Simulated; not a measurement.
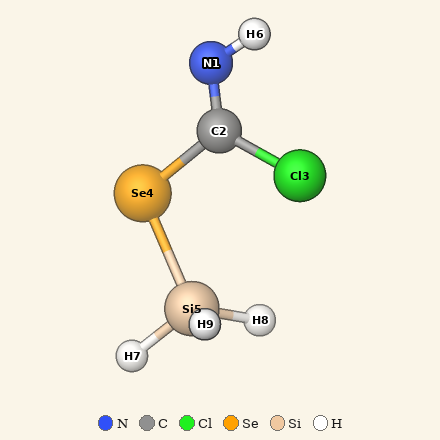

The system is CH4ClNSeSi, SMILES N=C(Cl)[Se][SiH3]; the picture shows the reference structure. First axis: dihedral H6–N1–C2–Se4. Second axis: dihedral N1–C2–Se4–Si5. Nothing is relaxed (all other coordinates rigid). The scan uses a 12 × 12 grid. All energies are given in kJ/mol relative to the lowest grid point. The dihedral twists a double bond; near 90° a spin-restricted reference is unreliable. Computed with RKS B3LYP-D4/def2-SVP.

Its coordinates:

```tsv
atom	x (Å)	y (Å)	z (Å)
N	2.6987	0.0837	-0.4082
C	1.4977	-0.0592	-0.0955
Cl	0.9401	-0.9620	1.3576
Se	0.1263	0.7144	-1.2039
Si	-1.8014	0.0955	-0.0837
H	3.3579	-0.3597	0.2360
H	-2.8467	0.7039	-0.9550
H	-1.9726	-1.3796	-0.0362
H	-1.8695	0.6819	1.2797
```

Range: dihedral H6–N1–C2–Se4 from −180 to 150°; dihedral N1–C2–Se4–Si5 from −180 to 150°.

Q: What landscape does the calculation give?

A: The lowest grid point is at dihedral H6–N1–C2–Se4 = −180°, dihedral N1–C2–Se4–Si5 = 0°. There are further wells near dihedral H6–N1–C2–Se4 = −180°, dihedral N1–C2–Se4–Si5 = −180° (2.6 kJ/mol above the lowest at that grid point); dihedral H6–N1–C2–Se4 = 0°, dihedral N1–C2–Se4–Si5 = −180° (15 kJ/mol above the lowest at that grid point). The highest grid point, dihedral H6–N1–C2–Se4 = −90°, dihedral N1–C2–Se4–Si5 = 90°, lies 176 kJ/mol above the lowest. On the interpolated surface the easiest way out of the lowest well to the well at dihedral H6–N1–C2–Se4 = −180°, dihedral N1–C2–Se4–Si5 = −180° passes a barrier of about 25 kJ/mol. Round the minimum the two coordinates are weakly coupled (coupling −0.09 in units of the two stiffnesses).

| dihedral N1–C2–Se4–Si5 ↓, dihedral H6–N1–C2–Se4 → | −180 | −150 | −120 | −90 | −60 | −30 | 0 | 30 | 60 | 90 | 120 | 150 |
| --- | --- | --- | --- | --- | --- | --- | --- | --- | --- | --- | --- | --- |
| 150 | 7 | 37 | 98 | 134 | 95 | 39 | 18 | 47 | 106 | 132 | 85 | 27 |
| 120 | 17 | 51 | 120 | 159 | 112 | 49 | 27 | 58 | 123 | 154 | 101 | 38 |
| 90 | 25 | 56 | 127 | 176 | 129 | 62 | 36 | 64 | 131 | 170 | 118 | 50 |
| 60 | 21 | 47 | 114 | 167 | 133 | 68 | 38 | 60 | 121 | 162 | 116 | 49 |
| 30 | 8 | 31 | 93 | 144 | 121 | 67 | 38 | 55 | 108 | 141 | 98 | 36 |
| 0 | 0 | 24 | 84 | 130 | 106 | 59 | 41 | 59 | 106 | 130 | 84 | 24 |
| −30 | 8 | 36 | 98 | 141 | 108 | 55 | 38 | 67 | 121 | 144 | 93 | 31 |
| −60 | 21 | 49 | 116 | 162 | 121 | 60 | 38 | 68 | 133 | 167 | 114 | 47 |
| −90 | 25 | 50 | 118 | 170 | 131 | 64 | 36 | 62 | 129 | 176 | 127 | 56 |
| −120 | 17 | 38 | 101 | 154 | 123 | 58 | 27 | 49 | 111 | 159 | 120 | 51 |
| −150 | 7 | 27 | 85 | 132 | 106 | 47 | 18 | 39 | 95 | 134 | 98 | 37 |
| −180 | 3 | 26 | 82 | 122 | 92 | 38 | 15 | 38 | 92 | 122 | 82 | 26 |

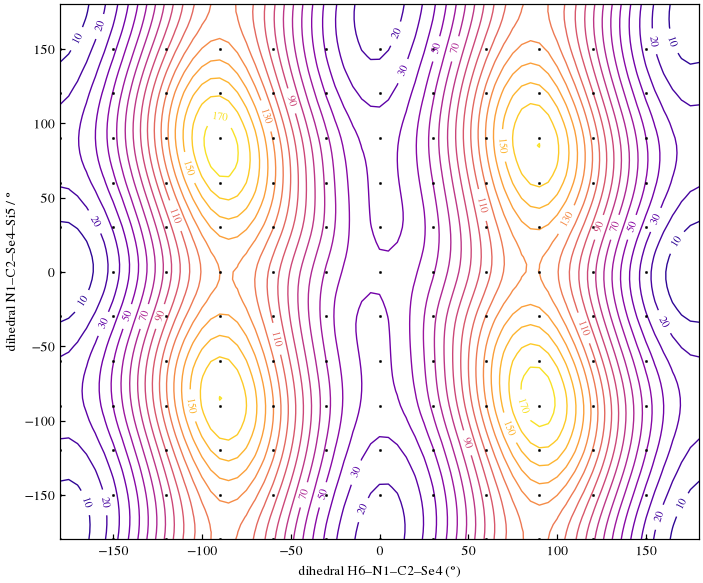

The picture shows contour lines labelled in kJ/mol, dots at the grid points. Between grid points the surface is interpolated.

Time for the 144 points that were run: 33 min on 1 thread of Arm Neoverse N1 (shared host).
